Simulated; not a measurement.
For Th in [Rn] 6d2 7s2, the spin moment of the 6d shell is fixed at a series of values. Method: non-relativistic Kohn-Sham, PBE, spin-polarised, spherical densities, point nucleus; computed with the in-house radial solver. Wanted, and plotted below: the energy and the exchange splitting.

The energy falls with the moment, to −0.482 eV at M = 2 μB, the largest moment run, in line with Hund's first rule (at fractional spins the functional's fractional-spin error adds to the fall). A fit E = −I M²/4 gives an exchange integral I of about 0.48 eV, and the exchange splitting grows nearly in proportion to M, to 0.963 eV (0.48 eV per μB).

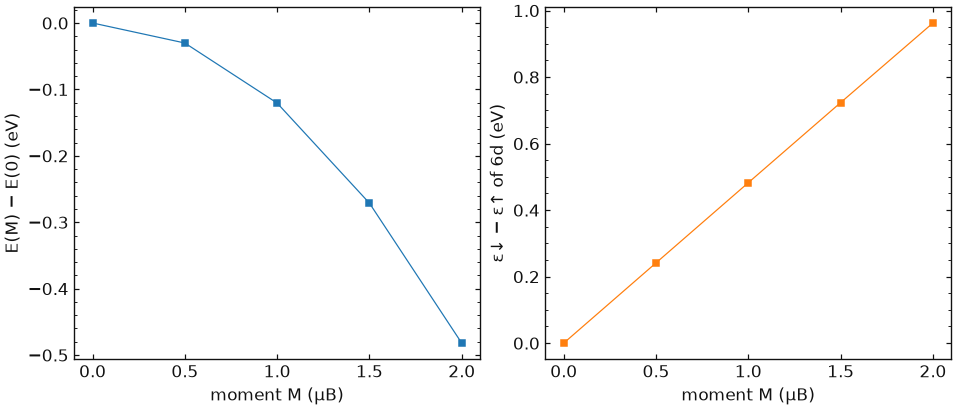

Time and hardware: 5 timed runs behind this took 0.23 to 0.27 s of wall time each (median 0.25 s), on one thread (processor not recorded).
